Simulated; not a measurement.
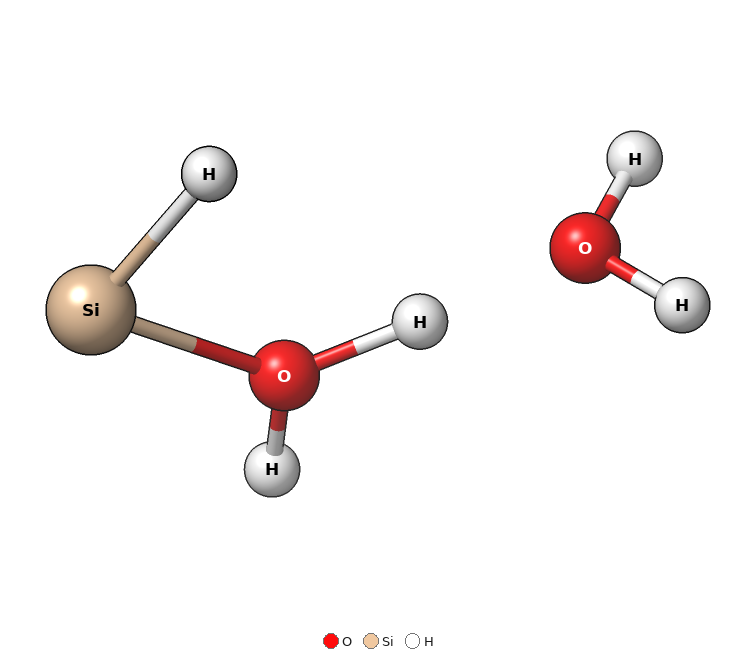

State: charge +1, singlet. Computed geometry: PBE0-D4/def2-TZVP optimisation. No frequency run is at hand to confirm it as a minimum. Method: RKS PBE-D4/def2-TZVPP.

**Estimate the dispersion correction.**

−7.9 kJ/mol.

Cost: the PBE-D4/def2-TZVPP run behind this (8 atoms in its input) needed 2.3 s (wall time) on 2 threads of Intel Xeon Platinum 8259CL. The host was shared, and the program was a development build.
